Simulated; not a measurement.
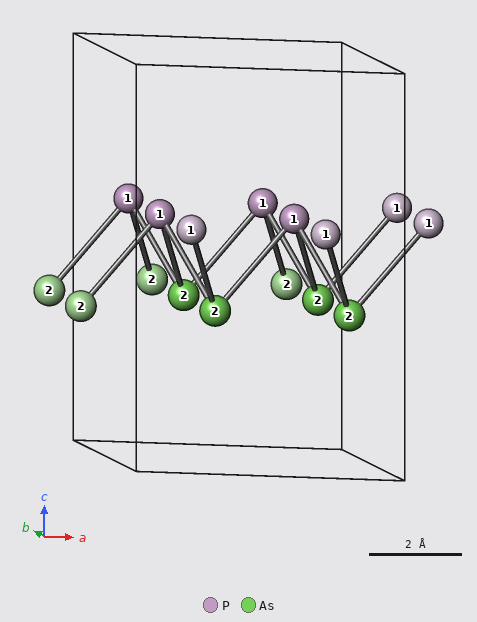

Fig. 1: The structure as given in the input (ball-and-stick view of the 2 × 2 repeat of the cell, with the vacuum cut short, seen slightly off an axis; neighbours outside the cell are drawn fainter; atoms are numbered from 1 in the order of the input).

**Single-point calculation of AsP**

- system: AsP (slab, 2 atoms in the cell)
- method: DFT PBE+D3(BJ), scalar-relativistic, plane waves, PAW, no spin polarisation

Figures and captions count atoms from 1; the log counts them from 0 in places.

Input:
```yaml
crystal:
  lattice:
    - [3.081, 0.0, 0.0]
    - [-1.5405, 2.668224269, 0.0]
    - [0.0, 0.0, 28.0]
  atoms:
    - { symbol: P, position: [0.3333333333, 0.6666666667, 0.5354642857] }
    - { symbol: As, position: [0.6666666667, 0.3333333333, 0.4645357143] }
  periodic: [true, true, false]
basis:
  ecutwfc: 420
kpoints:
  mp_grid: { grid: [9, 9, 1] }
hamiltonian:
  xc: pbe
  dispersion: d3bj
scf:
  occupations: { method: gaussian, width: 0.02 }
output:
  forces: true
  stress: true
  eigenvalues: true
```

Run on 1 thread of Intel Xeon (Emerald Rapids), 10 GiB of memory available, shared host.

Launch command:
```bash
dft run input.yaml --threads 1 --pin off --max-ram 3072MiB --backend cpu --events-out ev --progress --plain --runs-dir out
```

Output:
```
Engine: dft, x86_64-unknown-linux-gnu
Pseudopotentials: kind: paw
Pseudopotential: P, paw, valence charge 5, recommended cutoff 420 eV (normal), P.paw
Pseudopotential: As, paw, valence charge 15, recommended cutoff 420 eV (normal), As.paw
Functional definition: PBE
  parameter kappa = 0.804
  parameter beta = 0.06672455060314922
  exchange = pbe_x(kappa = kappa, mu = beta*pi^2/3)
  correlation = pbe_c(beta = beta)
Crystal: 2 atoms, lattice volume = 230.182 Å³
Basis set: ecut = 420 eV, 4461 PW (Γ), exchange–correlation on 48×48×384 points (8 copies of the dense FFT grid, shifted against one another)
Bands: 14, of which v1, the nominal top of the filled ones, is band 10 counted from 1 (9 counted from 0)
Symmetry: 6 space group operations
Space group: P3m1 (ITA 156), of the structure as read, at distance tolerance 6.1e-5 Å
k-points: 12 of 81 (time reversal used)
Non-local potential: P, projectors of the file, l = 0: 2, l = 1: 2, l = 2: 2
Non-local potential: As, projectors of the file, l = 0: 2, l = 1: 2, l = 2: 3, l = 3: 1
PAW form: soft (Blöchl's): semilocal exchange-correlation on the pseudo side does not see the compensation charge
PAW one-centre angular grid: P, 110 points (default); XC on 64 Gauss nodes
PAW one-centre angular grid: As, 590 points (default); XC on 64 Gauss nodes
Initial density: superposition of atomic densities (neutral atoms: chi_scale 0, normalization atom), corrected by the library's trained network
Initial wavefunctions: pseudopotential atomic-orbital guess
Functional: x = pbe(κ = 0.804, μ = 0.2195149727645171), c = pbe(β = 0.06672455060314922)
SCF iter   1: F=—  HF=-5610.818859 eV  |F-HF|=—  |Δ(HF+E_count)|=         —  Δρ=2.01e-3  dr2=7.04e-2  ethr=1.77e-3  ⟨swp⟩=12.7  Hψ=1587  notcnv=0
preconditioner: auto → none  [insulator: Δε(μ)=0.164 eV  Ē_g=8.826 eV  σ=0.020 eV  W_gap=1.00  n_scr=16 (ndim 8)  ℏωp=7.7 eV  f_vac=0.775  D(μ)=0.00/eV (n_scr^D=0)  ε∞_Penn≈1.8]
SCF iter   2: F=—  HF=-5610.925808 eV  |F-HF|=—  |Δ(HF+E_count)|=   1.07e-1  Δρ=6.59e-3  dr2=1.55e0  ethr=3.52e-4  ⟨swp⟩=4.3  Hψ=438  notcnv=0  defer=5  recentre
preconditioner: auto → LDOS  [insulator: Δε(μ)=0.075 eV  Ē_g=8.807 eV  σ=0.020 eV  W_gap=0.99  n_scr=16 (ndim 8)  ℏωp=7.7 eV  f_vac=0.774  D(μ)=0.34/eV (n_scr^D=4)  ε∞_Penn≈1.8  β→1.0]
SCF iter   3: F=—  HF=-5610.813788 eV  |F-HF|=—  |Δ(HF+E_count)|=   1.12e-1  Δρ=1.15e-3  dr2=1.76e-2  ethr=3.52e-4  ⟨swp⟩=4.5  Hψ=348  notcnv=0  defer=5
SCF iter   4: F=—  HF=-5610.812638 eV  |F-HF|=—  |Δ(HF+E_count)|=   1.15e-3  Δρ=3.32e-4  dr2=6.84e-4  ethr=8.82e-5  ⟨swp⟩=3.2  Hψ=298  notcnv=0  defer=5
SCF iter   5: F=—  HF=-5610.812677 eV  |F-HF|=—  |Δ(HF+E_count)|=   3.83e-5  Δρ=7.99e-5  dr2=1.29e-5  ethr=3.42e-6  ⟨swp⟩=3.7  Hψ=354  notcnv=0  defer=6
SCF iter   6: F=—  HF=-5610.812715 eV  |F-HF|=—  |Δ(HF+E_count)|=   3.82e-5  Δρ=2.97e-5  dr2=2.75e-6  ethr=6.43e-8  ⟨swp⟩=2.9  Hψ=342  notcnv=0  defer=6
SCF iter   7: F=—  HF=-5610.812713 eV  |F-HF|=—  |Δ(HF+E_count)|=   1.60e-6  Δρ=9.89e-6  dr2=5.55e-7  ethr=1.37e-8  ⟨swp⟩=2.8  Hψ=334  notcnv=0  defer=6
SCF iter   8: F=-5610.812713 eV  HF=-5610.812713 eV  |F-HF|=7.87e-8  |Δ(HF+E_count)|=  2.16e-10  Δρ=2.90e-6  dr2=1.60e-8  ethr=5.00e-10  ⟨swp⟩=10.0  Hψ=1058  notcnv=0
SCF 1 converged in 8 iterations: F = -5610.812713 eV  dr2 = 1.60e-8
  greatest PAW one-centre occupation: 0.999 electrons in one spin orbital (limit 2), on the As atom at site 1 (counted from 0), in its partial waves of l = 2
SCF converged after 8 iterations
Free energy (F): -5610.812713 eV
Harris-Foulkes:  -5610.812713 eV  (|F-HF|=7.87e-8)
Internal energy: -5610.812713 eV  (E = F + TS)
E sigma→0 (E₀):  -5610.812713 eV
Entropy (-TS):   -0.000001 eV (-0.000 meV/atom)
Fermi energy:    -4.617513 eV
--- Per-component energies (eV) ---
  E_band       = -510.449554
  E_kinetic    = 166.392202
  E_local      = -27662.346923  (includes V_loc(G=0)·N_el)
  E_nonlocal   = -637.313843
  E_hartree    = 13766.394248
  E_xc         = -137.629726
  E_vxc        = -135.902284  (∫ρ·V_xc dr)
  E_paw        = -2403.495865  (= ΣΔE_a)
  E_vpaw       = 225.933854  (= ΣTr[D̂ρ^β])
  E_aug_tail   = 0.000011  (compensation charges beyond the density's cutoff)
  E_ewald      = 11297.679960
  E_disp       = -0.492778  (pairwise vdW)
  E_smearing   = -0.000001  (= −TS)
  E_closure    = -0.000000  (closes the sum)
  Σ components = -5610.812713   (vs F -5610.812713, Δ=0.00e0)
--- Forces (eV/Å), atoms counted from 1 ---
  atom   1  P     -0.00000000     0.00000000    -0.84764762
  atom   2  As     0.00000000    -0.00000000     0.84765448
  max |Σ_I F_I| component: 6.87e-6 eV/Å
--- 2D stress c σ (N/m, compression-positive) ---
       -5.110166      -0.000000      -0.000000
       -0.000000      -5.110166      -0.000000
        0.000000       0.000000       0.000000
  P = ½ c Tr σ = -5.1102 N/m
--- Band table (eV; the first three rows and the last of 12) ---
  k-point 0: bands = ["-40.7427", "-40.7427", "-40.7081", "-40.7020", "-40.7020", "-18.9025", "-14.7766", "-8.3715", "-2.8008", "-1.8910 (-1.8910°)", "-1.8910 (-1.8910°)", "-0.4539", "0.1208", "0.1208"]
  k-point 1: bands = ["-40.7429", "-40.7398", "-40.7064", "-40.7033", "-40.7024", "-18.6678", "-14.5731", "-8.1644", "-3.7694", "-2.4413", "-2.3903", "-0.9419 (-0.9419°)", "-0.1948", "0.0984"]
  k-point 2: bands = ["-40.7438", "-40.7324", "-40.7066", "-40.7032", "-40.7020", "-17.9732", "-14.0003", "-7.5882", "-6.4785", "-3.3880", "-3.1187", "-1.9466", "-0.3042", "0.5142"]
  k-point 11: bands = ["-40.7300", "-40.7293", "-40.7099", "-40.7095", "-40.6927", "-14.1342", "-13.5154", "-9.2969", "-7.9572", "-7.9332", "-5.7157", "-2.8797", "-2.5736", "2.1186"]
  ° read free of the cell's end (the report's vacuum.weakly_bound_levels)
```

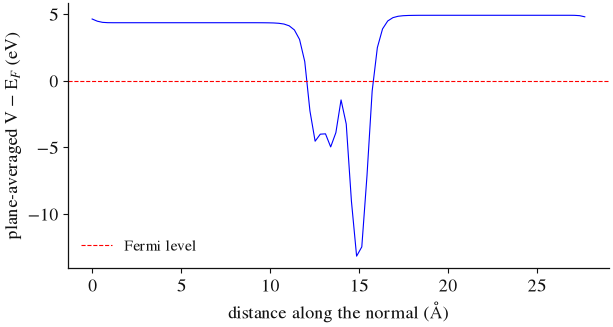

Fig. 2: Plane average of the electrostatic potential energy of an electron across the cell, from the Fermi level. The vacuum level lies 4.90 eV above the Fermi level on the upper side and 4.34 eV on the lower.

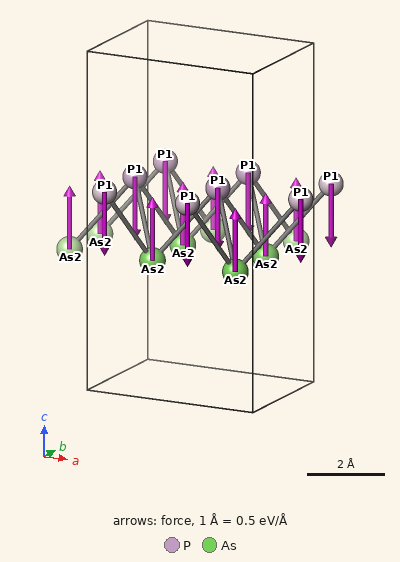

Fig. 3: Forces on the atoms as pink arrows (ball-and-stick view of the 2 × 2 repeat of the cell, with the vacuum cut short, seen slightly off an axis; neighbours outside the cell are drawn fainter; atoms are numbered from 1 in the order of the input). The largest act on As2 (0.85 eV/Å); P1 (0.85 eV/Å). The geometry is not a stationary point of this energy.

Summary:

- outcome: converged
- electrons treated: 20
- free energy: −5610.8127 eV
- work function, top face: 4.90 eV
- work function, bottom face: 4.34 eV
- Fermi energy: −4.618 eV
- gap on the k-point mesh: none (metallic)
- work function (upper face): 4.90 eV
- largest force (length of the vector): 0.848 eV/Å
- wall time: 3.1 s
- peak memory: 0.44 GiB
